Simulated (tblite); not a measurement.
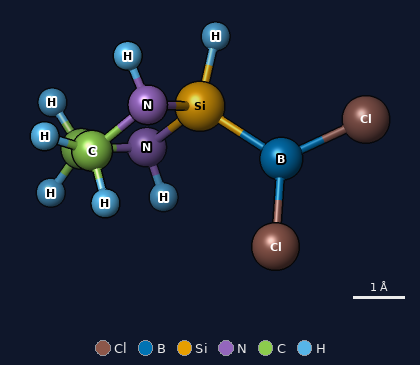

**Figure 1.** The input geometry (ball-and-stick view, seen at a tilt).

**Geometry relaxation of C2H7BCl2N2Si (part 1 of 2)**

The run: geometry relaxation of C2H7BCl2N2Si, SMILES ClB(Cl)[SiH]1NCCN1. Method and program: GFN2-xTB geometry optimisation, gas phase (tblite 0.8.0).

It belongs to a series of runs on one base structure; here: H on Si replaced by BCl2.

## Input file
```
{"job": {"kind": "relax", "xc": "GFN2-xTB", "basis": "xTB"}, "charge": 0, "multiplicity": 1}
Cl     3.950000     0.605700     1.111200
B      2.476900     0.175000     0.067200
Cl     2.729600    -0.440600    -1.642900
Si     0.690100     0.333600     0.801200
N     -0.162900    -1.224000     0.688300
C     -1.121400    -0.966700    -0.400300
C     -1.503100     0.531500    -0.436300
N     -0.321600     1.372500    -0.198500
H      0.709600     0.798400     2.202200
H     -0.708100    -1.332200     1.573200
H     -0.651000    -1.247800    -1.368800
H     -2.029300    -1.596600    -0.265600
H     -1.978600     0.779600    -1.399400
H     -2.248400     0.730800     0.361900
H      0.163800     1.488900    -1.115400
```

The first line tells a small driver script what to run in tblite; the rest is the geometry in Å.

Run on 1 CPU thread, shared host.

Launch command:
```bash
OMP_NUM_THREADS=1 python <driver script> task.json out
```

## Output
```
step      E/eV     max force
  0    -702.58101    2.244
  1    -702.84373    1.615
  2    -703.05998    0.842
  3    -703.09126    0.672
  4    -703.12548    0.356
  5    -703.13428    0.378
  6    -703.15936    0.331
  7    -703.16875    0.293
  8    -703.17760    0.221
  9    -703.18204    0.213
 10    -703.18535    0.177
 11    -703.18833    0.198
 12    -703.19140    0.174
 13    -703.19381    0.137
 14    -703.19539    0.100
 15    -703.19653    0.111
 16    -703.19778    0.110
 17    -703.19924    0.100
 18    -703.20066    0.094
 19    -703.20192    0.104
 20    -703.20306    0.101
 21    -703.20417    0.089
 22    -703.20542    0.098
 23    -703.20688    0.110
 24    -703.20849    0.107
 25    -703.21015    0.086
 26    -703.21166    0.084
 27    -703.21305    0.087
 28    -703.21457    0.109
 29    -703.21626    0.107
 30    -703.21770    0.106
 31    -703.21917    0.097
 32    -703.22046    0.083
 33    -703.22175    0.081
 34    -703.22264    0.103
 35    -703.22351    0.061
 36    -703.22403    0.105
 37    -703.22452    0.056
 38    -703.22490    0.058
 39    -703.22547    0.058
 40    -703.22601    0.068
 41    -703.22683    0.097
 42    -703.22782    0.113
 43    -703.22697    0.436
 44    -703.22939    0.069
 45    -703.23034    0.067
 46    -703.22561    1.028
 47    -703.23427    0.112
 48    -703.23678    0.132
 49    -703.22598    1.406
 50    -703.24001    0.166
 51    -703.24095    0.286
 52    -703.24025    0.364
 53    -703.24285    0.184
 54    -703.24594    0.173
 55    -703.24870    1.289
 56    -703.25889    0.178
 57    -703.27097    0.240
 58    -703.18835    2.776
 59    -703.26526    0.764
 60    -703.24603    1.258
 61    -703.28648    0.427
 62    -703.30972    0.545
 63    -703.19043    2.968
 64    -703.32634    0.218
 65    -703.33546    0.168
 66    -703.32802    0.849
 67    -703.34682    0.115
 68    -703.34928    0.122
 69    -703.35125    0.141
 70    -703.35223    0.109
 71    -703.35470    0.155
 72    -703.35533    0.142
 73    -703.35623    0.063
 74    -703.35681    0.068
 75    -703.35747    0.069
 76    -703.35795    0.070
 77    -703.35833    0.064
 78    -703.35867    0.055
 79    -703.35899    0.057
 80    -703.35920    0.038
 81    -703.35932    0.025
 82    -703.35941    0.027
 83    -703.35951    0.026
 84    -703.35966    0.031
 85    -703.35985    0.030
 86    -703.36005    0.031
 87    -703.36020    0.030
 88    -703.36031    0.029
 89    -703.36043    0.039
 90    -703.36058    0.027
 91    -703.36075    0.025
 92    -703.36089    0.037
 93    -703.36097    0.031
 94    -703.36104    0.024
 95    -703.36109    0.016
 96    -703.36113    0.014
 97    -703.36116    0.012
 98    -703.36118    0.011
 99    -703.36120    0.011
100    -703.36122    0.012
101    -703.36125    0.015
102    -703.36129    0.015
103    -703.36132    0.014
104    -703.36135    0.016
105    -703.36138    0.015
106    -703.36142    0.018
107    -703.36149    0.020
108    -703.36155    0.016
109    -703.36158    0.011
110    -703.36160    0.009
```

## Trajectory as extended XYZ (Å, eV, eV/Å), 32 of the 111 frames kept, from step=0 to step=110
```
15
Properties=species:S:1:pos:R:3:forces:R:3 step=0 energy=-702.58101
Cl    3.9500    0.6057    1.1112   -1.5210  -0.5250  -1.3720
B     2.4769    0.1750    0.0672    2.1010  -0.3130  -0.7220
Cl    2.7296   -0.4406   -1.6429    0.0130   0.6940   1.8000
Si    0.6901    0.3336    0.8012    0.4260  -0.0330   0.7080
N    -0.1629   -1.2240    0.6883   -1.0260   1.1560   0.5490
C    -1.1214   -0.9667   -0.4003   -0.4110  -0.4900  -0.1440
C    -1.5031    0.5315   -0.4363   -0.5560   0.1110  -0.1390
N    -0.3216    1.3725   -0.1985    0.2430  -1.0930  -0.9520
H     0.7096    0.7984    2.2022   -0.2770   0.0600  -0.1530
H    -0.7081   -1.3322    1.5732    0.5850  -0.2380  -0.9700
H    -0.6510   -1.2478   -1.3688   -0.1130   0.1480   0.6110
H    -2.0293   -1.5966   -0.2656    0.5190   0.3200  -0.1550
H    -1.9786    0.7796   -1.3994    0.1430  -0.0120   0.2990
H    -2.2484    0.7308    0.3619    0.4870  -0.0190  -0.2570
H     0.1638    1.4889   -1.1154   -0.6120   0.2340   0.8970
15
Properties=species:S:1:pos:R:3:forces:R:3 step=4 energy=-703.12548
Cl    3.8861    0.5733    1.0186    0.2360  -0.0150  -0.1230
B     2.5370    0.1562    0.0578    0.0110  -0.1020   0.0220
Cl    2.7561   -0.4009   -1.5486    0.2280   0.0250  -0.0190
Si    0.7409    0.3319    0.8141   -0.2510  -0.0330   0.2510
N    -0.2011   -1.1415    0.6919   -0.1220  -0.0900   0.1440
C    -1.1462   -0.9612   -0.3997   -0.0620  -0.2820   0.0060
C    -1.5195    0.5166   -0.4511   -0.0890   0.2260  -0.0210
N    -0.3053    1.2832   -0.2125    0.0680   0.0190  -0.2530
H     0.6848    0.8140    2.2040   -0.0910   0.1070  -0.0800
H    -0.6949   -1.3664    1.5454    0.0820  -0.1590  -0.0690
H    -0.6479   -1.2420   -1.3343    0.0300   0.0180   0.0740
H    -2.0218   -1.5992   -0.2722    0.0220  -0.0230   0.0060
H    -1.9824    0.7874   -1.4003    0.0030   0.0470   0.0200
H    -2.2225    0.7359    0.3589    0.0690   0.0370  -0.0030
H     0.1322    1.5208   -1.0939   -0.1340   0.2250   0.0470
15
Properties=species:S:1:pos:R:3:forces:R:3 step=7 energy=-703.16875
Cl    3.9210    0.5641    0.9765    0.0640   0.0190   0.0610
B     2.5286    0.1356    0.0729    0.2800  -0.0520  -0.0670
Cl    2.8071   -0.3897   -1.5378   -0.0260  -0.0180  -0.0300
Si    0.7260    0.3270    0.8341   -0.0670  -0.0120  -0.1560
N    -0.2199   -1.1338    0.7021   -0.0420  -0.1710   0.0050
C    -1.1606   -0.9718   -0.3951   -0.0030   0.1410   0.0110
C    -1.5254    0.5233   -0.4594    0.0570  -0.1710   0.0090
N    -0.2922    1.2573   -0.2323   -0.1100   0.1380   0.0230
H     0.6595    0.8426    2.2019   -0.0940   0.1360   0.0620
H    -0.6902   -1.4119    1.5452   -0.0500  -0.1810   0.1270
H    -0.6386   -1.2412   -1.3174   -0.0370  -0.0490  -0.0130
H    -2.0303   -1.6153   -0.2713   -0.0060   0.0080  -0.0090
H    -1.9891    0.8007   -1.4065    0.0050  -0.0100   0.0630
H    -2.2090    0.7473    0.3637   -0.0180   0.0600  -0.0250
H     0.1087    1.5738   -1.0983    0.0450   0.1630  -0.0610
15
Properties=species:S:1:pos:R:3:forces:R:3 step=11 energy=-703.18833
Cl    3.9488    0.5632    0.9716    0.0060  -0.0050   0.0530
B     2.5550    0.1213    0.0751   -0.0520   0.0160   0.0210
Cl    2.8257   -0.3902   -1.5421   -0.0160  -0.0260  -0.0080
Si    0.7197    0.3220    0.8248    0.0720  -0.0210   0.0430
N    -0.2307   -1.1475    0.7128    0.0270   0.0850   0.0270
C    -1.1661   -0.9718   -0.3902    0.0160  -0.0610   0.0290
C    -1.5241    0.5178   -0.4604    0.0000   0.0890   0.0140
N    -0.2949    1.2640   -0.2397    0.0710  -0.0460   0.0250
H     0.6322    0.8735    2.1953   -0.0400   0.0060  -0.1940
H    -0.6924   -1.4587    1.5559    0.0620  -0.0120  -0.0980
H    -0.6424   -1.2485   -1.3111   -0.0320  -0.0190   0.0100
H    -2.0361   -1.6173   -0.2738   -0.0330   0.0470   0.0000
H    -1.9928    0.8009   -1.4015   -0.0110  -0.0570  -0.0280
H    -2.2056    0.7594    0.3605   -0.0180  -0.0100   0.0000
H     0.0994    1.6198   -1.0989   -0.0530   0.0150   0.1060
15
Properties=species:S:1:pos:R:3:forces:R:3 step=14 energy=-703.19539
Cl    3.9578    0.5616    0.9781   -0.0120  -0.0190   0.0120
B     2.5658    0.1174    0.0777   -0.0260   0.0010  -0.0100
Cl    2.8284   -0.3944   -1.5429    0.0150  -0.0120   0.0320
Si    0.7319    0.3167    0.8183   -0.0790  -0.0190   0.0170
N    -0.2307   -1.1417    0.7177    0.0090  -0.0490  -0.0770
C    -1.1668   -0.9726   -0.3843   -0.0310   0.0300  -0.0210
C    -1.5216    0.5204   -0.4587   -0.0060  -0.0210   0.0020
N    -0.2895    1.2596   -0.2346   -0.0110  -0.0250  -0.0240
H     0.6127    0.8910    2.1672    0.0150   0.0400  -0.0150
H    -0.6858   -1.4842    1.5503    0.0910   0.0280  -0.0290
H    -0.6501   -1.2557   -1.3072   -0.0020   0.0050   0.0060
H    -2.0439   -1.6101   -0.2745   -0.0060   0.0350   0.0690
H    -1.9952    0.7916   -1.4021    0.0530  -0.0130  -0.0100
H    -2.2073    0.7641    0.3582   -0.0030  -0.0120   0.0120
H     0.0900    1.6443   -1.0852   -0.0080   0.0330   0.0350
15
Properties=species:S:1:pos:R:3:forces:R:3 step=18 energy=-703.20066
Cl    3.9611    0.5542    0.9849   -0.0530  -0.0190   0.0040
B     2.5666    0.1137    0.0809    0.0080  -0.0050   0.0270
Cl    2.8368   -0.4011   -1.5353    0.0070  -0.0140   0.0110
Si    0.7283    0.3094    0.8145    0.0740   0.0490  -0.0250
N    -0.2249   -1.1500    0.7027    0.0770  -0.0120   0.0010
C    -1.1746   -0.9708   -0.3839    0.0180  -0.0530   0.0180
C    -1.5225    0.5193   -0.4581   -0.0010  -0.0020  -0.0220
N    -0.2887    1.2503   -0.2352   -0.0200   0.0440   0.0280
H     0.5999    0.9182    2.1446    0.0190   0.0100   0.0660
H    -0.6577   -1.5020    1.5406    0.0120  -0.0280   0.0230
H    -0.6595   -1.2604   -1.3046   -0.0730  -0.0070  -0.0590
H    -2.0548   -1.5975   -0.2568   -0.0350  -0.0300   0.0220
H    -1.9852    0.7827   -1.4070   -0.0220   0.0340  -0.0270
H    -2.2092    0.7653    0.3584   -0.0100   0.0020  -0.0310
H     0.0799    1.6769   -1.0675    0.0000   0.0310  -0.0360
15
Properties=species:S:1:pos:R:3:forces:R:3 step=21 energy=-703.20417
Cl    3.9507    0.5479    0.9975    0.0260  -0.0050   0.0190
B     2.5668    0.1138    0.0834   -0.0120  -0.0200  -0.0080
Cl    2.8361   -0.4097   -1.5303    0.0320  -0.0110   0.0050
Si    0.7327    0.3128    0.8088   -0.0400   0.0410   0.0620
N    -0.2075   -1.1597    0.6899   -0.0110   0.0810   0.0320
C    -1.1756   -0.9750   -0.3830    0.0090   0.0050   0.0130
C    -1.5225    0.5174   -0.4597    0.0170   0.0180  -0.0110
N    -0.2932    1.2554   -0.2312    0.0230   0.0180  -0.0220
H     0.6013    0.9311    2.1410    0.0240  -0.0490  -0.0150
H    -0.6348   -1.5067    1.5355    0.0430  -0.0160  -0.0510
H    -0.6782   -1.2645   -1.3143   -0.0790  -0.0410  -0.0090
H    -2.0635   -1.5908   -0.2399    0.0480  -0.0280   0.0040
H    -1.9791    0.7802   -1.4129   -0.0250   0.0130   0.0090
H    -2.2141    0.7638    0.3530   -0.0080   0.0050  -0.0410
H     0.0766    1.6921   -1.0598   -0.0470  -0.0090   0.0120
15
Properties=species:S:1:pos:R:3:forces:R:3 step=25 energy=-703.21015
Cl    3.9487    0.5313    1.0149    0.0330  -0.0060   0.0410
B     2.5674    0.1034    0.0911    0.0390   0.0450   0.0040
Cl    2.8578   -0.4263   -1.5151   -0.0020  -0.0270  -0.0080
Si    0.7330    0.3288    0.8097    0.0160  -0.0010  -0.0850
N    -0.1873   -1.1494    0.6738   -0.0650   0.0220  -0.0380
C    -1.1810   -0.9776   -0.3780   -0.0370   0.0470  -0.0400
C    -1.5211    0.5177   -0.4678   -0.0570   0.0080   0.0050
N    -0.2961    1.2590   -0.2325   -0.0490  -0.0080  -0.0190
H     0.6002    0.9526    2.1342    0.0150  -0.0270   0.0650
H    -0.5806   -1.5410    1.5146    0.0210  -0.0380  -0.0230
H    -0.7314   -1.2867   -1.3275    0.0540  -0.0340   0.0410
H    -2.0672   -1.5896   -0.2055    0.0320   0.0300   0.0550
H    -1.9761    0.7807   -1.4222    0.0190  -0.0260  -0.0120
H    -2.2226    0.7677    0.3335   -0.0310   0.0190   0.0330
H     0.0518    1.7373   -1.0451    0.0130  -0.0040  -0.0160
15
Properties=species:S:1:pos:R:3:forces:R:3 step=28 energy=-703.21457
Cl    3.9511    0.5141    1.0416    0.0060  -0.0190   0.0010
B     2.5756    0.1029    0.0973    0.0370   0.0640   0.0090
Cl    2.8757   -0.4478   -1.5008    0.0090  -0.0120   0.0230
Si    0.7346    0.3431    0.7988    0.0290   0.0230   0.0110
N    -0.1768   -1.1347    0.6512    0.0530  -0.0150   0.0410
C    -1.1918   -0.9724   -0.3785    0.0030  -0.0660   0.0490
C    -1.5285    0.5200   -0.4740   -0.0290   0.0120  -0.0200
N    -0.3057    1.2611   -0.2364    0.0020   0.0450  -0.0180
H     0.6021    0.9668    2.1307    0.0220  -0.0720  -0.0180
H    -0.5221   -1.5784    1.4866   -0.0020  -0.0320  -0.0510
H    -0.7734   -1.3134   -1.3322    0.0600   0.0420   0.0300
H    -2.0675   -1.5801   -0.1622   -0.1050   0.0090   0.0260
H    -1.9697    0.7744   -1.4343   -0.0500   0.0160  -0.0700
H    -2.2374    0.7739    0.3203   -0.0250   0.0180   0.0110
H     0.0293    1.7784   -1.0298   -0.0100  -0.0140  -0.0240
15
Properties=species:S:1:pos:R:3:forces:R:3 step=32 energy=-703.22046
Cl    3.9583    0.4915    1.0730    0.0160  -0.0040  -0.0070
B     2.5908    0.1193    0.1040   -0.0380   0.0210  -0.0130
Cl    2.8983   -0.4741   -1.4789    0.0250   0.0140   0.0380
Si    0.7392    0.3668    0.7852   -0.0380  -0.0130  -0.0250
N    -0.1601   -1.1147    0.6326   -0.0260  -0.0440   0.0170
C    -1.2046   -0.9727   -0.3699   -0.0050   0.0500   0.0170
C    -1.5429    0.5242   -0.4858    0.0450  -0.0190   0.0060
N    -0.3206    1.2707   -0.2438    0.0020  -0.0240  -0.0150
H     0.6146    0.9571    2.1318    0.0030  -0.0200  -0.0080
H    -0.4583   -1.6264    1.4454    0.0540  -0.0040   0.0030
H    -0.8072   -1.3351   -1.3268   -0.0410   0.0470   0.0430
H    -2.0816   -1.5676   -0.1098    0.0100   0.0530  -0.0410
H    -1.9744    0.7704   -1.4575   -0.0020  -0.0310   0.0720
H    -2.2591    0.7853    0.3037    0.0220   0.0010  -0.0800
H     0.0031    1.8135   -1.0252   -0.0280  -0.0280  -0.0060
15
Properties=species:S:1:pos:R:3:forces:R:3 step=35 energy=-703.22351
Cl    3.9646    0.4720    1.0944   -0.0310   0.0160   0.0020
B     2.5966    0.1293    0.1094    0.0140  -0.0040   0.0240
Cl    2.9225   -0.4922   -1.4552    0.0090   0.0070  -0.0270
Si    0.7386    0.3782    0.7735    0.0360  -0.0370  -0.0090
N    -0.1476   -1.1075    0.6177   -0.0400  -0.0040   0.0280
C    -1.2156   -0.9686   -0.3590    0.0040  -0.0280  -0.0090
C    -1.5455    0.5245   -0.4931   -0.0250   0.0180   0.0220
N    -0.3273    1.2711   -0.2513    0.0290   0.0010  -0.0260
H     0.6168    0.9607    2.1215   -0.0120   0.0060   0.0430
H    -0.3952   -1.6691    1.4143    0.0410   0.0120  -0.0200
H    -0.8452   -1.3462   -1.3190   -0.0250  -0.0050  -0.0210
H    -2.0949   -1.5482   -0.0743    0.0130   0.0280  -0.0140
H    -1.9754    0.7607   -1.4662    0.0170  -0.0310  -0.0170
H    -2.2717    0.7945    0.2801   -0.0290   0.0350   0.0400
H    -0.0250    1.8487   -1.0148   -0.0010  -0.0140  -0.0170
15
Properties=species:S:1:pos:R:3:forces:R:3 step=39 energy=-703.22547
Cl    3.9633    0.4533    1.1244   -0.0030   0.0360   0.0250
B     2.6077    0.1366    0.1182   -0.0040  -0.0370  -0.0200
Cl    2.9502   -0.5132   -1.4336    0.0020   0.0250  -0.0150
Si    0.7438    0.3910    0.7618   -0.0170   0.0250   0.0070
N    -0.1382   -1.0911    0.6011   -0.0020  -0.0190   0.0170
C    -1.2281   -0.9659   -0.3498   -0.0290   0.0170   0.0180
C    -1.5543    0.5281   -0.4989    0.0180  -0.0100  -0.0020
N    -0.3322    1.2709   -0.2617    0.0080  -0.0010  -0.0430
H     0.6206    0.9627    2.1189   -0.0070  -0.0030  -0.0050
H    -0.3146   -1.7144    1.3697    0.0010   0.0050  -0.0580
H    -0.8968   -1.3665   -1.3165   -0.0020   0.0110   0.0220
H    -2.1053   -1.5266   -0.0291   -0.0310  -0.0220   0.0150
H    -1.9721    0.7457   -1.4826    0.0150  -0.0010   0.0180
H    -2.2925    0.8112    0.2623    0.0470   0.0120  -0.0120
H    -0.0560    1.8861   -1.0061    0.0050  -0.0380   0.0330
15
Properties=species:S:1:pos:R:3:forces:R:3 step=43 energy=-703.22697
Cl    3.9664    0.4447    1.1713   -0.0540   0.0150   0.0070
B     2.6289    0.1284    0.1322   -0.0210   0.0610   0.0270
Cl    3.0168   -0.5253   -1.4066   -0.0380   0.0190   0.0070
Si    0.7490    0.4071    0.7486    0.0390  -0.0440  -0.0830
N    -0.1403   -1.0613    0.5903   -0.1110  -0.3260   0.2680
C    -1.2650   -0.9586   -0.3183    0.0120  -0.0730  -0.0150
C    -1.5635    0.5332   -0.5059    0.0070  -0.0100  -0.0380
N    -0.3226    1.2481   -0.3014    0.0080   0.0690  -0.1050
H     0.6071    0.9675    2.1088    0.0270   0.0320   0.0150
H    -0.1763   -1.8126    1.2685   -0.0260   0.2680  -0.3230
H    -0.9799   -1.3887   -1.2903   -0.0220  -0.0310   0.0680
H    -2.1476   -1.4942    0.0426    0.0910   0.0400   0.0640
H    -1.9637    0.7115   -1.5054   -0.0350   0.0690   0.0390
H    -2.3044    0.8634    0.2369    0.0760  -0.0290  -0.0520
H    -0.1094    1.9447   -0.9934    0.0470  -0.0600   0.1230
15
Properties=species:S:1:pos:R:3:forces:R:3 step=46 energy=-703.22561
Cl    3.9447    0.4504    1.2225   -0.0410  -0.0190  -0.0590
B     2.6399    0.1283    0.1427   -0.0040   0.0910   0.0140
Cl    3.0514   -0.5275   -1.3902    0.0060   0.0310   0.0600
Si    0.7577    0.4111    0.7250   -0.0310  -0.0760   0.2150
N    -0.1450   -1.0458    0.5768   -0.0100  -0.8180   0.6230
C    -1.2955   -0.9587   -0.2958    0.0910  -0.0270   0.0210
C    -1.5649    0.5324   -0.5163   -0.0020   0.0070  -0.0050
N    -0.3145    1.2252   -0.3320    0.1540   0.2770  -0.2950
H     0.6041    0.9765    2.0980    0.0640  -0.0430  -0.1530
H    -0.0754   -1.8805    1.1714   -0.1210   0.7320  -0.6240
H    -1.0520   -1.4141   -1.2665   -0.0510  -0.1170   0.0610
H    -2.1746   -1.4636    0.1188    0.1130   0.0510   0.0110
H    -1.9562    0.6938   -1.5183   -0.0970   0.0850  -0.0830
H    -2.2963    0.8996    0.2131   -0.0410  -0.0300   0.0280
H    -0.1278    1.9808   -0.9710   -0.0290  -0.1430   0.1880
15
Properties=species:S:1:pos:R:3:forces:R:3 step=50 energy=-703.24001
Cl    3.9406    0.4579    1.2043    0.0020  -0.0080  -0.0370
B     2.6301    0.1312    0.1384   -0.0030   0.0490  -0.0110
Cl    3.0259   -0.5182   -1.4017    0.0220   0.0300   0.0490
Si    0.7540    0.4013    0.7335   -0.0450  -0.0360   0.1450
N    -0.1467   -1.0582    0.5827    0.0070  -0.0980   0.1340
C    -1.2818   -0.9630   -0.3073    0.0350   0.0470   0.0060
C    -1.5591    0.5295   -0.5167    0.0070   0.0470   0.0070
N    -0.3132    1.2319   -0.3198    0.1090   0.0480  -0.1140
H     0.6095    0.9781    2.0969    0.0370  -0.0370  -0.0810
H    -0.1347   -1.8472    1.2045   -0.0070   0.0370  -0.0960
H    -1.0229   -1.4126   -1.2741   -0.0370  -0.1100  -0.0110
H    -2.1561   -1.4780    0.0977    0.0080   0.0380  -0.0100
H    -1.9627    0.7136   -1.5109   -0.0400   0.0170  -0.0650
H    -2.2857    0.8798    0.2238   -0.0730  -0.0090   0.0550
H    -0.1015    1.9620   -0.9732   -0.0220  -0.0150   0.0280
15
Properties=species:S:1:pos:R:3:forces:R:3 step=53 energy=-703.24285
Cl    3.9394    0.4590    1.2105    0.0030  -0.0070  -0.0350
B     2.6324    0.1323    0.1403   -0.0050   0.0490  -0.0120
Cl    3.0340   -0.5173   -1.3982    0.0200   0.0300   0.0480
Si    0.7548    0.4012    0.7312   -0.0430  -0.0310   0.1440
N    -0.1503   -1.0550    0.5852    0.0040  -0.1050   0.1400
C    -1.2865   -0.9622   -0.3026    0.0280   0.0410   0.0060
C    -1.5595    0.5301   -0.5183    0.0080   0.0450   0.0070
N    -0.3101    1.2270   -0.3274    0.1150   0.0560  -0.1320
H     0.6088    0.9772    2.0950    0.0390  -0.0350  -0.0790
H    -0.1192   -1.8595    1.1863   -0.0080   0.0460  -0.1020
H    -1.0334   -1.4175   -1.2685   -0.0360  -0.1110  -0.0080
H    -2.1610   -1.4727    0.1086    0.0090   0.0420  -0.0130
H    -1.9633    0.7105   -1.5133   -0.0380   0.0170  -0.0650
H    -2.2849    0.8872    0.2204   -0.0700  -0.0140   0.0570
H    -0.1056    1.9679   -0.9712   -0.0260  -0.0220   0.0440
```

Run time: the GFN2-xTB geometry optimisation behind this (15 atoms in its input) needed 0.85 s of wall time on one thread of Arm Neoverse V2, with a peak memory of 0.18 GiB. The machine was shared with other jobs, which can slow a run.
